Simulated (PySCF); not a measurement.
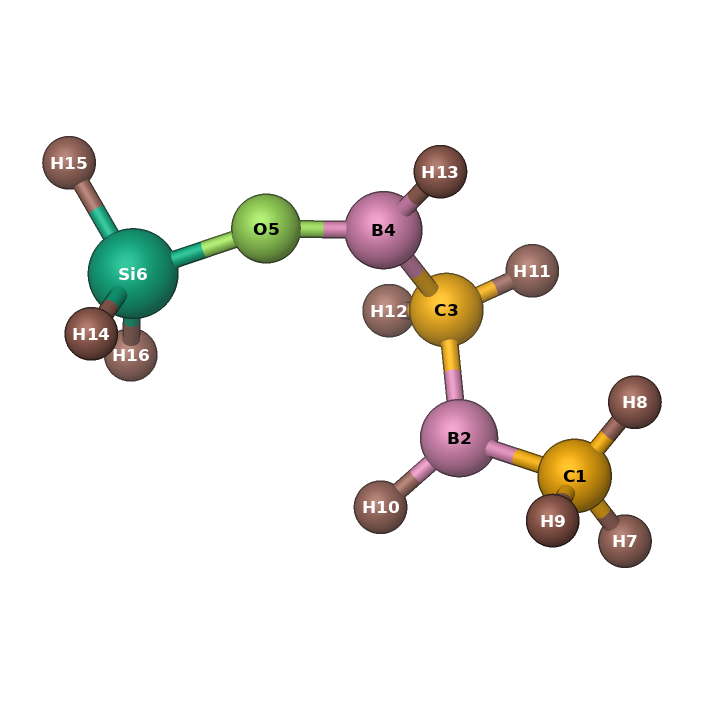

The computed structure is the end point of a GFN2-xTB optimisation. No frequency run is at hand to confirm it as a minimum. Method: B3LYP/pcJ-1 indirect spin-spin coupling, non-relativistic, gas phase (PySCF 2.14.0). Isotopes: 11B, 13C, 1H, 17O, 29Si.

Give the spin–spin coupling constants of these pairs, with the number of bonds between them: C1/B2, B2/C3, B4/H13, Si6/H14, Si6/H15, B2/H8, B2/H9, B4/Si6, B4/H11, B2/O5, B4/H15, B4/H14.

| pair | bonds apart | J (Hz) |
| --- | --- | --- |
| C1, B2 | 1 | 49.4 |
| B2, C3 | 1 | 41.0 |
| B4, H13 | 1 | 154.4 |
| Si6, H14 | 1 | −241.0 |
| Si6, H15 | 1 | −237.9 |
| B2, H8 | 2 | −5.6 |
| B2, H9 | 2 | −4.2 |
| B4, Si6 | 2 | −2.4 |
| B4, H11 | 2 | −8.7 |
| B2, O5 | 3 | −0.8 |
| B4, H15 | 3 | 1.9 |
| B4, H14 | 3 | 1.7 |

The geometry is semi-empirical. Around B, Si such bond lengths and angles can be off by a tenth of an ångström or more and by several degrees, and values that hang on the shape move with them.

The B3LYP/pcJ-1 indirect spin-spin coupling run behind this (16 atoms in its input) took 76 s of wall time on one thread of Arm Neoverse V2, with a peak memory of 1.1 GiB. The host was shared with other jobs.
